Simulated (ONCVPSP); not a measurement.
# Pseudopotential generation, with input and output: Tb

Terbium (Tb, Z = 65), core [Kr] 4d10 5s2, reference valence 4f9 5p6 6s2, valence charge 17. Level asked for: ONCV potential, LDA (Perdew-Zunger), scalar-relativistic, made with ONCVPSP 4.0.1.

### The input
```
# ATOM AND REFERENCE CONFIGURATION
# atsym  z   nc   nv     iexc    psfile
  Tb 65.00   10    3        3      upf
#
#   n    l    f
    1    0    2.00
    2    0    2.00
    2    1    6.00
    3    0    2.00
    3    1    6.00
    3    2   10.00
    4    0    2.00
    4    1    6.00
    4    2   10.00
    5    0    2.00
    4    3    9.00
    5    1    6.00
    6    0    2.00
#
# PSEUDOPOTENTIAL AND OPTIMIZATION
# lmax
    3
#
#   l,   rc,      ep,       ncon, nbas, qcut
    0    2.90    0.00    4    7    2.40
    1    2.60    0.00    4    7    4.70
    2    3.05    0.45    4    7    3.40
    3    1.00    0.00    4    9   14.80
#
# LOCAL POTENTIAL
# lloc, lpopt,  rc(5),   dvloc0
    4    5    0.70   -1.00
#
# VANDERBILT-KLEINMAN-BYLANDER PROJECTORs
# l, nproj, debl
    0    1    3.10
    1    1    2.30
    2    2    3.30
    3    2    3.90
#
# MODEL CORE CHARGE
# icmod, fcfact, rcfact
    2    0.25    0.80
#
# LOG DERIVATIVE ANALYSIS
# epsh1, epsh2, depsh
   -2.00    5.00    0.02
#
# OUTPUT GRID
# rlmax, drl
    6.00    0.01
#
# TEST CONFIGURATIONS
# ncnf
    4
# nvcnf
#   n    l    f
    3
    4    3    9.00
    5    1    6.00
    6    0    1.00
#
    3
    4    3    9.00
    5    1    6.00
    6    0    0.00
#
    3
    4    3    8.00
    5    1    6.00
    6    0    0.00
#
    3
    4    3   10.00
    5    1    6.00
    6    0    0.00
#
```

Hardware: 1 CPU thread, shared host.

Launched with:
```bash
oncvpsp.x < Tb.dat > Tb.out
```

### Output (extracts)
```
ONCVPSP  (Optimized Norm-Conservinng Vanderbilt PSeudopotential)
scalar-relativistic version 4.0.1

ONCVPSP  (Optimized Norm-Conservinng Vanderbilt PSeudopotential)
scalar-relativistic version 4.0.1 03/01/2019

While it is not required under the terms of the GNU GPL, it is
suggested that you cite D. R. Hamann, Phys. Rev. B 88, 085117 (2013)
in any publication utilizing these pseudopotentials.

sratom123: lschfb convergence ERROR n,l,iter=   4   3   4
```

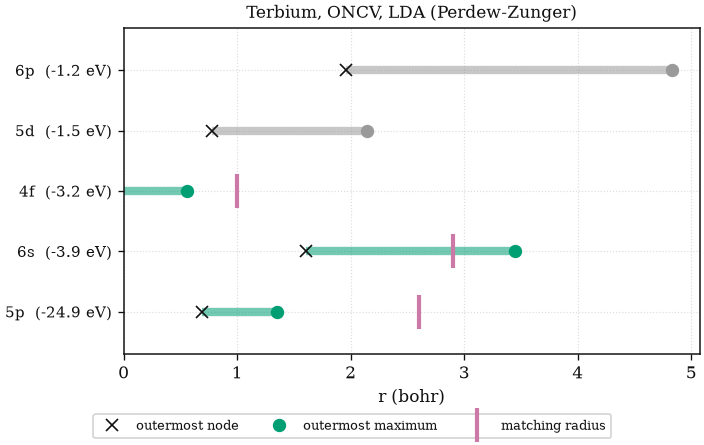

Outer shells of the all-electron reference atom: each bar runs from the outermost node (or the nucleus) to the outermost maximum of u(r); the tick is the radius chosen for the pseudo-wave. Shells without a tick have no pseudo-wave of their own. Levels, nodes and maxima are from ld1.x, scalar-relativistic.

- Radii against the shells: 5p: 2.60 bohr, outside the maximum; 6s: 2.90 bohr, between node and maximum; 4f: 1.00 bohr, outside the maximum.

### Outcome

- outcome: refused by the program

### What went wrong

The generator stopped with the message “sratom123: lschfb convergence ERROR n,l,iter= 4 3 4”. In words: the all-electron bound-state solver failed for one shell.

The ONCVPSP run behind this lasted 0.06 s of wall time on one thread (processor not recorded).
